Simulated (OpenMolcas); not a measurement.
# Single-point calculation, with input and output: AlNH3Cl

The run: single-point calculation of AlNH3Cl, SMILES [NH2][AlH][Cl]. Method and program: FNO-MP2/jul-cc-pV(D+d)Z, RHF (OpenMolcas 26.06).

The geometry comes from this level: PBE0-D4/def2-TZVP.

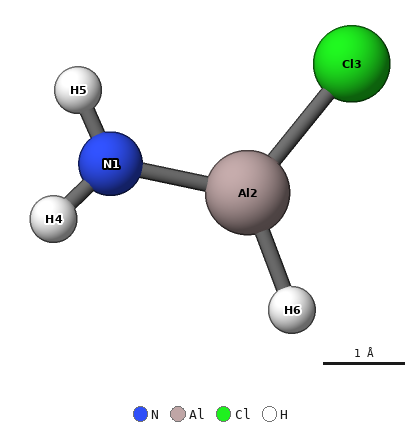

Figure 1. The input geometry (ball-and-stick view, seen on its broad side; atoms are numbered from 1 in the order of the input). Sticks mark near contacts.

### What the run reported

| quantity | value |
| --- | --- |
| outcome | refused by the program |
| basis functions | 102 |
| hardware | 1 thread of Arm Neoverse V2, 24 GiB of memory available, shared host |

### What went wrong

Settings chosen away from the usual ones: frozen set to 0 (from 11); solver set to NoFermi (from default); fermi set to 1 (from default). The program refused the input.

### The input
```
&gateway
 baslib=$CurrDir
 coord
 6
 angstrom
 N       -0.631100       0.250900      -0.718800
 Al       0.477600      -0.073800       0.603600
 Cl       1.413500      -1.951500       0.645600
 H       -1.134300       1.115000      -0.838800
 H       -0.852600      -0.395100      -1.458900
 H        0.769000       0.990400       1.721000
 basis=jul-cc-pVDpdZ
 group=NoSym

&seward
 medium

&scf
 fermi=1
 nofermi
 prorbitals=1 1

&mbpt2
 fnomp2=0.5
 domp2
 frozen=0
```

Command:
```bash
export MOLCAS_MEM=1860
pymolcas job.input > job.log
```

### Output
```
--- Start Module: gateway ---

                                              &GATEWAY

                       available to each process: 1.9 GB of memory, 1 thread

 Basis Set     1 Label: N.JUL-CC-PVDPDZ
 Basis set is read from library:.
 basistype.tbl is not found

 Basis Set     2 Label: AL.JUL-CC-PVDPDZ
 Basis set is read from library:.
 basistype.tbl is not found

 Basis Set     3 Label: CL.JUL-CC-PVDPDZ
 Basis set is read from library:.
 basistype.tbl is not found

 Basis Set     4 Label: H.JUL-CC-PVDPDZ
 Basis set is read from library:.
 basistype.tbl is not found

++    Symmetry information:
      ---------------------

                    Character Table for C1

                             E
                    a        1  x, y, xy, Rz, z, xz, Ry, yz, Rx, I
--

++    Basis set information:
      ----------------------

      Basis set label: N.JUL-CC-PVDPDZ.........

      Electronic valence basis set:
      ------------------
      Associated Effective Charge   7.000000 au
      Associated Actual Charge      7.000000 au
      Nuclear Model: Point charge

      Shell  nPrim  nBasis  Cartesian Spherical Contaminant
         s      10       4        X
         p       5       3        X
         d       2       2                 X

      Basis set label: AL.JUL-CC-PVDPDZ.........

      Electronic valence basis set:
      ------------------
      Associated Effective Charge  13.000000 au
      Associated Actual Charge     13.000000 au
      Nuclear Model: Point charge

      Shell  nPrim  nBasis  Cartesian Spherical Contaminant
         s      13       5        X
         p       9       4        X
         d       3       3                 X

      Basis set label: CL.JUL-CC-PVDPDZ.........

      Electronic valence basis set:
      ------------------
      Associated Effective Charge  17.000000 au
      Associated Actual Charge     17.000000 au
      Nuclear Model: Point charge

      Shell  nPrim  nBasis  Cartesian Spherical Contaminant
         s      13       5        X
         p       9       4        X
         d       3       3                 X

      Basis set label: H.JUL-CC-PVDPDZ.........

      Electronic valence basis set:
      ------------------
      Associated Effective Charge   1.000000 au
      Associated Actual Charge      1.000000 au
      Nuclear Model: Point charge

      Shell  nPrim  nBasis  Cartesian Spherical Contaminant
         s       4       2        X
         p       1       1        X
--

++    Molecular structure info:
      -------------------------

                    ************************************************
                    **** Cartesian Coordinates / bohr, angstrom ****
                    ************************************************

     Center  Label                x              y              z                     x              y              z
        1      N1              -1.192606       0.474132      -1.358335             -0.631100       0.250900      -0.718800
        2      AL2              0.902533      -0.139462       1.140639              0.477600      -0.073800       0.603600
        3      CL3              2.671128      -3.687801       1.220007              1.413500      -1.951500       0.645600
        4      H4              -2.143516       2.107045      -1.585102             -1.134300       1.115000      -0.838800
        5      H5              -1.611180      -0.746631      -2.756921             -0.852600      -0.395100      -1.458900
        6      H6               1.453199       1.871585       3.252219              0.769000       0.990400       1.721000

                    ***************************************
                    *    InterNuclear Distances / bohr    *
                    ***************************************

               1 N1            2 AL2           3 CL3           4 H4            5 H5            6 H6
    1 N1       0.000000
    2 AL2      3.318279        0.000000
    3 CL3      6.236824        3.965468        0.000000
    4 H4       1.903170        4.664212        8.039258        0.000000
    5 H5       1.903027        4.677434        6.542523        3.130496        0.000000
    6 H6       5.496396        2.967543        6.043178        6.032535        7.235692        0.000000

                    *******************************************
                    *    InterNuclear Distances / angstrom    *
                    *******************************************

               1 N1            2 AL2           3 CL3           4 H4            5 H5            6 H6
    1 N1       0.000000
    2 AL2      1.755958        0.000000
    3 CL3      3.300385        2.098435        0.000000
    4 H4       1.007114        2.468195        4.254192        0.000000
    5 H5       1.007038        2.475191        3.462154        1.656587        0.000000
    6 H6       2.908567        1.570356        3.197912        3.192280        3.828963        0.000000

                    **************************************
                    *    Valence Bond Angles / degree    *
                    **************************************
                          Atom centers                 Phi
                      4 H4       1 N1       5 H5       110.67
--

            Nuclear Potential Energy            128.96191278 au

--- Stop Module: gateway /rc=_RC_ALL_IS_WELL_ ---

--- Start Module: seward ---

                                              &SEWARD

                       available to each process: 1.9 GB of memory, 1 thread

               SEWARD will generate:
                  Multipole Moment integrals up to order  2
                  Kinetic Energy integrals
                  Nuclear Attraction integrals (point charge)
                  One-Electron Hamiltonian integrals
                  Velocity integrals
                  Orbital angular momentum around (  1.2502  -1.5552   0.6751 )
                  Velocity quadrupole around (  1.2502  -1.5552   0.6751 )
                  Cholesky decomposed two-electron repulsion integrals
                   - CD Threshold:   1.00E-06

                   Integrals are discarded if absolute value <: 1.00E-40
                   Integral cutoff threshold is set to       <: 1.00E-40

            Nuclear Potential Energy            128.96191278 au

      Basis set specifications :
      Symmetry species         a
      Basis functions          102

--- Stop Module: seward /rc=_RC_ALL_IS_WELL_ ---
--- Module seward spent 2 seconds ---

--- Start Module: scf ---

                                                &SCF

                       available to each process: 1.9 GB of memory, 1 thread

 ###############################################################################
 ###    ERROR: Options FERMi and NOFErmi are mutually exclusive              ###
 ###############################################################################

--- Stop Module: scf /rc=-6 ---

.########################.
.# Non-zero return code #.
.########################.

    Timing: Wall=2.78 User=2.58 System=0.20
```

Run time: the OpenMolcas run behind this (6 atoms in its input) lasted 3 s of wall time on one thread of Arm Neoverse V2. The machine was shared, so the time is rough.
